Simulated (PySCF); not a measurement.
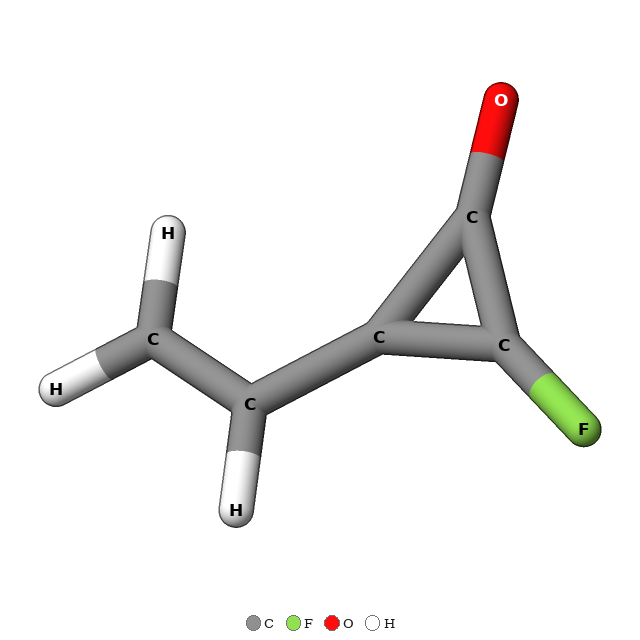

The geometry was computed by an optimisation with GFN2-xTB. No frequency run is at hand to confirm it as a minimum. Properties computed with CAM-B3LYP/def2-SVPD, gas phase (PySCF 2.14.0). Excitations: vertical, linear response.

### Estimate the dipole moment.

4.38 D.

### Estimate the brightest of the 8 lowest singlets.

5.63 eV.

### What is the HOMO energy (Kohn–Sham orbital)?

−8.90 eV.

### Estimate the mean static polarisability.

63.1 bohr³.

The TDDFT CAM-B3LYP/def2-SVPD run behind this (10 atoms in its input) took 24 s of wall time on one thread of Arm Neoverse V2, with a peak memory of 0.73 GiB. The host was shared with other jobs, which can slow a run.
